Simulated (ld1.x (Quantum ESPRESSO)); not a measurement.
## Run report: Bi, pseudopotential generation

- system: bismuth (Bi, Z = 83), core [Xe] 4f14 5d10, reference valence 6s2 6p3, valence charge 5.
- method: PAW potential, LDA (PZ), scalar-relativistic, made with ld1.x (Quantum ESPRESSO) 7.5

## The input
```
 &input
   title='Bi', zed=83., rel=1, dft='PZ', iswitch=3,
   config='[Xe] 4f14 5d10 6s2 6p3',
   nld=2, rlderiv=2.35, eminld=-3.0, emaxld=5.0, deld=0.02
 /
 &inputp
   pseudotype=3, lpaw=.true., tm=.true., lloc=-1, rcloc=1.30,
   nlcc=.true., new_core_ps=.true., rcore=1.15,
   which_augfun='BESSEL', rmatch_augfun=1.10,
   file_pseudopw='Bi.UPF', file_wfcaegen='ae.wfc', file_wfcncgen='nc.wfc', file_beta='beta', file_chi='chi', file_wfcusgen='us.wfc'
 /
4
6S  1  0   2.00   0.00  1.25  1.55  0.0
6S  1  0   0.00   3.25  1.25  1.55  0.0
6P  2  1   3.00   0.00  1.70  2.15  0.0
6P  2  1   0.00   2.50  1.70  2.15  0.0
 &test
   configts(1)='6s2 6p3'
 /
```

Hardware: 1 CPU thread, shared host.

Run as:
```bash
ld1.x < Bi.in > Bi.out
```

## Output
```
     Program LD1 v.7.5
     --------------------------- All-electron run ----------------------------

     Bi
     scalar relativistic calculation

     atomic number is 83.00
     dft =PZ   lsd =0 sic =0 latt =0  beta=0.20 tr2=1.0E-14
     Exchange-correlation= PZ
                           (   1   1   0   0   0   0   0)
     mesh =1283 r(mesh) = 100.09897 a.u. xmin = -7.00 dx = 0.01250
     1 Ry =  13.60569312 eV, c = 137.03599908

     n l     nl                  e(Ry)          e(Ha)          e(eV)
     1 0     1S 1( 2.00)     -6660.3049     -3330.1524    -90618.0646
     2 0     2S 1( 2.00)     -1196.7640      -598.3820    -16282.8042
     2 1     2P 1( 6.00)     -1023.9131      -511.9565    -13931.0471
     3 0     3S 1( 2.00)      -288.8585      -144.4292     -3930.1197
     3 1     3P 1( 6.00)      -239.4950      -119.7475     -3258.4952
     4 0     4S 1( 2.00)       -66.2436       -33.1218      -901.2901
     4 1     4P 1( 6.00)       -50.0695       -25.0347      -681.2301
     3 2     3D 1(10.00)      -189.8974       -94.9487     -2583.6851
     5 0     5S 1( 2.00)       -11.6146        -5.8073      -158.0248
     5 1     5P 1( 6.00)        -7.0526        -3.5263       -95.9551
     4 2     4D 1(10.00)       -31.5972       -15.7986      -429.9012
     4 3     4F 1(14.00)       -11.2417        -5.6209      -152.9513
     5 2     5D 1(10.00)        -1.9979        -0.9989       -27.1825
     6 0     6S 1( 2.00)        -1.0849        -0.5424       -14.7601
     6 1     6P 1( 3.00)        -0.3509        -0.1755        -4.7745

     final scf error:  4.3E-15 reached in  32 iterations

     Etot =  -43038.636449 Ry,  -21519.318224 Ha, -585570.479956 eV

     Ekin =   48824.772900 Ry,   24412.386450 Ha,  664294.876876 eV
     Encl = -107620.615714 Ry,  -53810.307857 Ha,-1464253.071117 eV
     Eh   =   16523.507501 Ry,    8261.753750 Ha,  224813.772369 eV
     Exc  =    -766.301135 Ry,    -383.150568 Ha,  -10426.058084 eV

     normalization and overlap integrals

     s(1S/1S) =  1.000000  <r> =   0.0158  <r2> =    0.0003  r(max) =   0.0096
     s(2S/2S) =  1.000000  <r> =   0.0665  <r2> =    0.0052  r(max) =   0.0561
     s(2P/2P) =  1.000000  <r> =   0.0606  <r2> =    0.0045  r(max) =   0.0471
     s(3S/3S) =  1.000000  <r> =   0.1717  <r2> =    0.0337  r(max) =   0.1582
     s(3P/3P) =  1.000000  <r> =   0.1738  <r2> =    0.0350  r(max) =   0.1582
     s(4S/4S) =  1.000000  <r> =   0.3773  <r2> =    0.1606  r(max) =   0.3565
     s(4P/4P) =  1.000000  <r> =   0.4029  <r2> =    0.1844  r(max) =   0.3748
     s(3D/3D) =  1.000000  <r> =   0.1575  <r2> =    0.0290  r(max) =   0.1295
     s(5S/5S) =  1.000000  <r> =   0.8299  <r2> =    0.7716  r(max) =   0.7739
     s(5P/5P) =  1.000000  <r> =   0.9475  <r2> =    1.0123  r(max) =   0.8553
     s(4D/4D) =  1.000000  <r> =   0.4227  <r2> =    0.2062  r(max) =   0.3795
     s(4F/4F) =  1.000000  <r> =   0.4411  <r2> =    0.2322  r(max) =   0.3434
     s(5D/5D) =  1.000000  <r> =   1.2360  <r2> =    1.7707  r(max) =   1.0316
     s(6S/6S) =  1.000000  <r> =   2.1663  <r2> =    5.3160  r(max) =   1.8564
     s(6P/6P) =  1.000000  <r> =   3.0419  <r2> =   10.7260  r(max) =   2.4441

     ------------------------ End of All-electron run ------------------------

     --------------------- Generating PAW atomic setup --------------------

      Generating local potential from pseudized AE potential:
      Matching radius rcloc =   1.3000

      Local pseudo, rcloc= 1.292 Estimated cut-off energy=    15.07 Ry

      Computing core charge for nlcc:

       r > 1.15 : true rho core
      Core charge pseudized with two Bessel functions
      Integrated core pseudo-charge :  27.78
      Wfc-us  6S rcutus= 1.539  Estimated cut-off energy=    49.99 Ry
      Wfc-us  6S rcutus= 1.539  Estimated cut-off energy=    21.59 Ry
      Wfc-us  6P rcutus= 2.130  Estimated cut-off energy=    15.95 Ry
      Wfc-us  6P rcutus= 2.130  Estimated cut-off energy=    20.85 Ry

     Required augmentation: BESSEL   radius:    1.100000
     Suggested rho cutoff for augmentation:  44.07 Ry

 %%%%%%%%%%%%%%%%%%%%%%%%%%%%%%%%%%%%%%%%%%%%%%%%%%%%%%%%%%%%%%%%%%%%%%%%%%%%%%
     Error in routine new_paw_hamiltonian (1):
     negative rho
 %%%%%%%%%%%%%%%%%%%%%%%%%%%%%%%%%%%%%%%%%%%%%%%%%%%%%%%%%%%%%%%%%%%%%%%%%%%%%%

     stopping ...
```

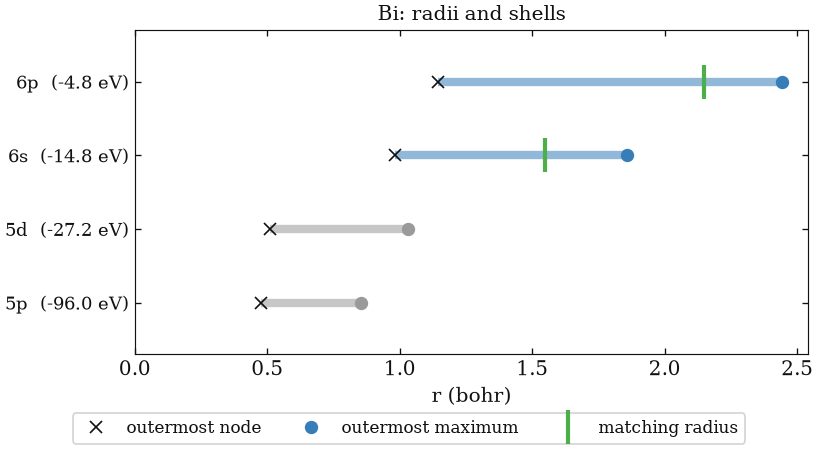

Outer shells of the all-electron reference atom: each bar runs from the outermost node (or the nucleus) to the outermost maximum of u(r); the tick is the radius chosen for the pseudo-wave. Shells without a tick have no pseudo-wave of their own. Levels, nodes and maxima are from ld1.x, scalar-relativistic.

- Radii against the shells: 6s: 1.55 bohr, between node and maximum; 6p: 2.15 bohr, between node and maximum.

## What the run reported

| quantity | value |
| --- | --- |
| outcome | ended with an error |

## What went wrong

The generator stopped with the message “new_paw_hamiltonian: negative rho”. In words: the spherical valence density built from the smooth waves and the augmentation charge turned negative at some radius.

The run behind this lasted 0.19 s of wall time on one thread (processor not recorded).
